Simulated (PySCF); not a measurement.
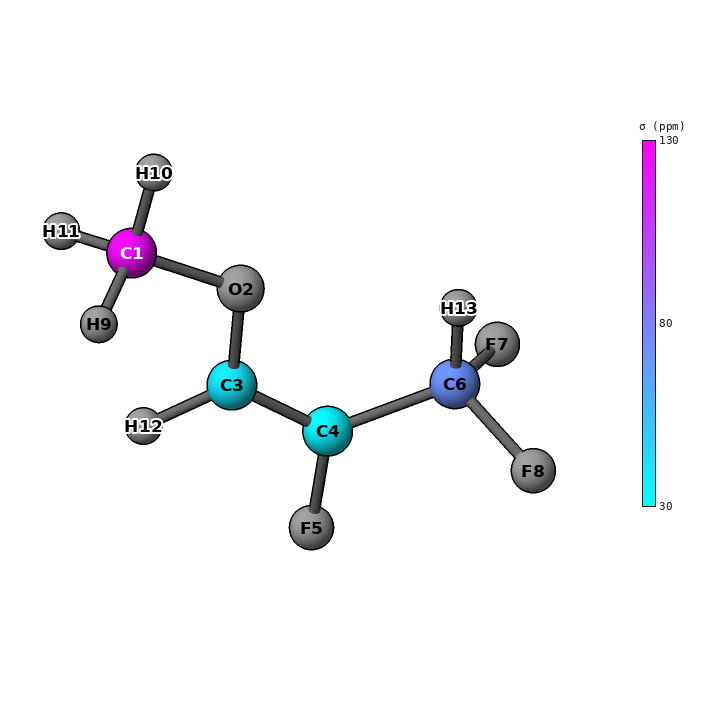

Atoms are coloured by their isotropic NMR shieldings (C only, the others grey). Geometry: an end point of a reaction path computed with GFN2-xTB. Properties computed with GIAO PBE0/pcSseg-1 NMR shielding, non-relativistic, gas phase (PySCF 2.14.0).

Which C atom is the most shielded (lowest chemical shift)?

Answer. C1 (125.0 ppm).

Which C atom is the least shielded (highest chemical shift)?

Answer. C4 (34.5 ppm).

How wide is the range of C shifts?

Answer. 90.5 ppm.

Give the isotropic NMR shieldings of the C atoms atom by atom.

| atom | σ (ppm) |
| --- | --- |
| C1 | 125.0 |
| C3 | 39.4 |
| C4 | 34.5 |
| C6 | 73.3 |

The PBE0/pcSseg-1 NMR shielding run behind this (13 atoms in its input) needed 15 s of wall time on one thread of Arm Neoverse V1, with a peak memory of 0.75 GiB. The host was shared with other jobs, which can slow a run.
